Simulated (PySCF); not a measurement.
Run report: C4H12GeO (charge +2), excited-state calculation

- system: C4H12GeO, charge +2
- method: TDA wB97X-D/def2-SVPD, vertical, gas phase, core orbitals frozen in the response (PySCF 2.14.0)

The run did not end well. The geometry comes from this level: GFN2-xTB.

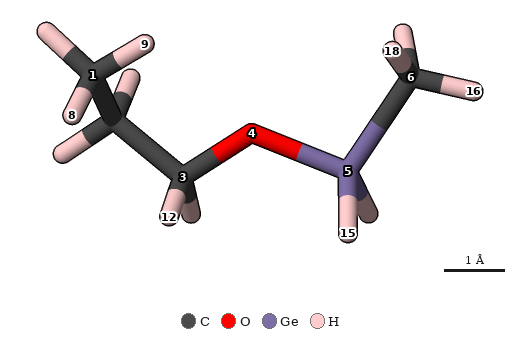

Figure 1. The structure (stick view, seen at a tilt; atoms are numbered from 1 in the order of the input). Sticks mark near contacts.

Input file
```
{"job": {"kind": "uv", "xc": "wB97X-D", "basis": "def2-SVPD", "nstates": 25, "ntriplets": 0, "tda": true, "scf": {"aux": "cc-pvdz-ri", "max_cycle": 50}}, "charge": 2, "multiplicity": 1}
C     -2.425568     0.774453     0.155496
C     -2.053951    -0.519698    -0.556714
C     -0.726299    -1.079433    -0.053611
O      0.312856    -0.193224    -0.411389
Ge     2.032163    -0.483534    -0.202796
C      2.836862     1.159354    -0.902008
H     -3.337180     1.193353    -0.263763
H     -2.581574     0.593685     1.216954
H     -1.623359     1.498529     0.041893
H     -1.963096    -0.334087    -1.628215
H     -2.830056    -1.272039    -0.401669
H     -0.761379    -1.198485     1.036912
H     -0.552534    -2.069912    -0.494013
H      2.392122    -1.747835    -0.959481
H      2.312357    -0.754767     1.262839
H      3.921203     1.100356    -0.893566
H      2.506249     1.328308    -1.923271
H      2.532424     2.011294    -0.300014
```

The first line tells a small driver script what to run in PySCF; the rest is the geometry in Å.

Hardware: 1 CPU thread, shared host.

Launched with:
```bash
OMP_NUM_THREADS=1 python <driver script> task.json out
```

Log
```
final grid: 133544 points
cycle   1  E = -2313.7728892938  dE =  8.805e-01  |g| = 7.112e-01  |ddm| = 5.269e+00
cycle   2  E = -2313.7643841861  dE =  8.505e-03  |g| = 8.394e-01  |ddm| = 2.302e+00
cycle   3  E = -2313.9197773833  dE = -1.554e-01  |g| = 2.013e-01  |ddm| = 1.221e+00
cycle   4  E = -2313.9282331263  dE = -8.456e-03  |g| = 1.116e-01  |ddm| = 3.429e-01
cycle   5  E = -2313.9307764274  dE = -2.543e-03  |g| = 4.949e-02  |ddm| = 1.562e-01
cycle   6  E = -2313.9314032603  dE = -6.268e-04  |g| = 1.013e-02  |ddm| = 6.247e-02
cycle   7  E = -2313.9315909086  dE = -1.876e-04  |g| = 8.180e-03  |ddm| = 3.594e-02
cycle   8  E = -2313.9317575651  dE = -1.667e-04  |g| = 6.124e-03  |ddm| = 3.054e-02
cycle   9  E = -2313.9319417000  dE = -1.841e-04  |g| = 5.794e-03  |ddm| = 3.380e-02
cycle  10  E = -2313.9321234948  dE = -1.818e-04  |g| = 5.840e-03  |ddm| = 3.321e-02
cycle  11  E = -2313.9321824747  dE = -5.898e-05  |g| = 5.873e-03  |ddm| = 1.081e-02
cycle  12  E = -2313.9321331553  dE =  4.932e-05  |g| = 5.782e-03  |ddm| = 9.035e-03
cycle  13  E = -2313.9321931499  dE = -5.999e-05  |g| = 5.883e-03  |ddm| = 1.109e-02
cycle  14  E = -2313.9322251618  dE = -3.201e-05  |g| = 5.884e-03  |ddm| = 6.044e-03
cycle  15  E = -2313.9320984614  dE =  1.267e-04  |g| = 5.838e-03  |ddm| = 2.419e-02
cycle  16  E = -2313.9309157221  dE =  1.183e-03  |g| = 1.967e-02  |ddm| = 2.570e-01
cycle  17  E = -2313.9310052807  dE = -8.956e-05  |g| = 1.641e-02  |ddm| = 2.138e-02
cycle  18  E = -2313.9312356501  dE = -2.304e-04  |g| = 7.603e-03  |ddm| = 4.902e-02
cycle  19  E = -2313.9314563553  dE = -2.207e-04  |g| = 7.048e-03  |ddm| = 5.324e-02
cycle  20  E = -2313.9313005254  dE =  1.558e-04  |g| = 1.325e-02  |ddm| = 4.831e-02
cycle  21  E = -2313.9308030671  dE =  4.975e-04  |g| = 7.318e-03  |ddm| = 2.136e-01
cycle  22  E = -2313.9301272808  dE =  6.758e-04  |g| = 3.221e-02  |ddm| = 1.516e-01
cycle  23  E = -2313.9306753341  dE = -5.481e-04  |g| = 1.720e-02  |ddm| = 1.210e-01
cycle  24  E = -2313.9307865019  dE = -1.112e-04  |g| = 1.195e-02  |ddm| = 5.887e-02
cycle  25  E = -2313.9308928935  dE = -1.064e-04  |g| = 7.142e-03  |ddm| = 5.857e-02
cycle  26  E = -2313.9309131257  dE = -2.023e-05  |g| = 6.883e-03  |ddm| = 1.161e-02
cycle  27  E = -2313.9309249356  dE = -1.181e-05  |g| = 6.406e-03  |ddm| = 1.006e-02
cycle  28  E = -2313.9309956238  dE = -7.069e-05  |g| = 4.498e-03  |ddm| = 3.219e-02
cycle  29  E = -2313.9310308490  dE = -3.523e-05  |g| = 2.909e-03  |ddm| = 1.786e-02
cycle  30  E = -2313.9310121119  dE =  1.874e-05  |g| = 2.745e-03  |ddm| = 1.007e-02
cycle  31  E = -2313.9308018851  dE =  2.102e-04  |g| = 2.745e-03  |ddm| = 1.187e-01
cycle  32  E = -2313.9305406566  dE =  2.612e-04  |g| = 8.066e-03  |ddm| = 1.338e-01
cycle  33  E = -2313.9310160269  dE = -4.754e-04  |g| = 8.124e-03  |ddm| = 2.686e-01
cycle  34  E = -2313.9312187947  dE = -2.028e-04  |g| = 1.382e-02  |ddm| = 1.077e-01
cycle  35  E = -2313.9312571069  dE = -3.831e-05  |g| = 2.218e-02  |ddm| = 5.764e-02
cycle  36  E = -2313.9311054938  dE =  1.516e-04  |g| = 1.467e-02  |ddm| = 9.461e-02
cycle  37  E = -2313.9310572989  dE =  4.819e-05  |g| = 2.056e-02  |ddm| = 2.225e-02
cycle  38  E = -2313.9310455291  dE =  1.177e-05  |g| = 2.011e-02  |ddm| = 7.950e-03
cycle  39  E = -2313.9310559943  dE = -1.047e-05  |g| = 2.101e-02  |ddm| = 1.034e-02
cycle  40  E = -2313.9309048031  dE =  1.512e-04  |g| = 1.394e-02  |ddm| = 1.170e-01
cycle  41  E = -2313.9304140254  dE =  4.908e-04  |g| = 1.627e-02  |ddm| = 2.610e-01
cycle  42  E = -2313.9309334023  dE = -5.194e-04  |g| = 3.977e-02  |ddm| = 4.954e-01
cycle  43  E = -2313.9309190548  dE =  1.435e-05  |g| = 2.822e-02  |ddm| = 1.128e-01
cycle  44  E = -2313.9308802983  dE =  3.876e-05  |g| = 1.366e-02  |ddm| = 1.460e-01
cycle  45  E = -2313.9309728447  dE = -9.255e-05  |g| = 1.125e-02  |ddm| = 4.689e-02
cycle  46  E = -2313.9310373362  dE = -6.449e-05  |g| = 1.287e-02  |ddm| = 4.652e-02
cycle  47  E = -2313.9309017896  dE =  1.355e-04  |g| = 9.298e-03  |ddm| = 1.203e-01
cycle  48  E = -2313.9309624330  dE = -6.064e-05  |g| = 1.162e-02  |ddm| = 4.915e-02
cycle  49  E = -2313.9308123746  dE =  1.501e-04  |g| = 1.076e-02  |ddm| = 9.262e-02
cycle  50  E = -2313.9305520770  dE =  2.603e-04  |g| = 8.928e-03  |ddm| = 1.652e-01
SCF not converged, last energy = -2313.9305520770
```

Outcome

- outcome: not converged
- total energy: −2313.930552 hartree
- HOMO: −20.36 eV
- LUMO: −16.51 eV
- wall time: 80 s
- peak memory: 0.84 GiB

Diagnosis

Some settings of this run were drawn to be unusual or wrong. The run did not converge. At least one of its steps failed, so the values that rest on that step are not results. Spin–orbit coupling is left out, which matters for the heavy atoms.

Hardware: one thread of Intel Xeon Platinum 8488C. The machine was shared with other jobs.
